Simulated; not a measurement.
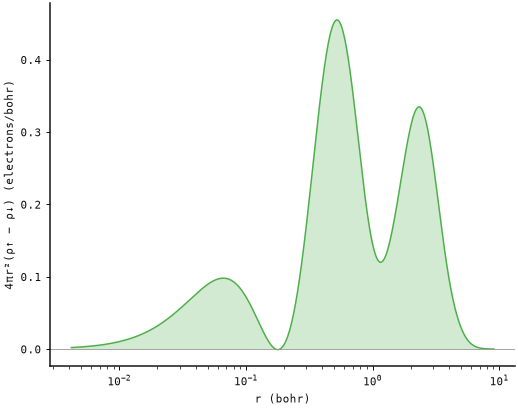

The magnesium ion Mg⁺ in the configuration [He] 2s1.75 2p6 3s1.25 (2s: 1 up, 0.75 down, 3s: 1 up, 0.25 down). Method: scalar-relativistic Kohn-Sham, RPBE, spin-polarised, spherical densities, point nucleus; computed with the in-house radial solver.

The plot shows the radial spin density.

Q: Describe it and give its main numbers.

Answer: The curve integrates to 1 unpaired electron, held by 2s (+0.25) and 3s (+0.75). Its largest value, 0.455 electrons/bohr, lies near r = 0.52 bohr. Regions of the opposite sign are negligible.

The run behind this took 0.15 s (wall time) on one thread of Arm Neoverse N1. The host was shared with other jobs.
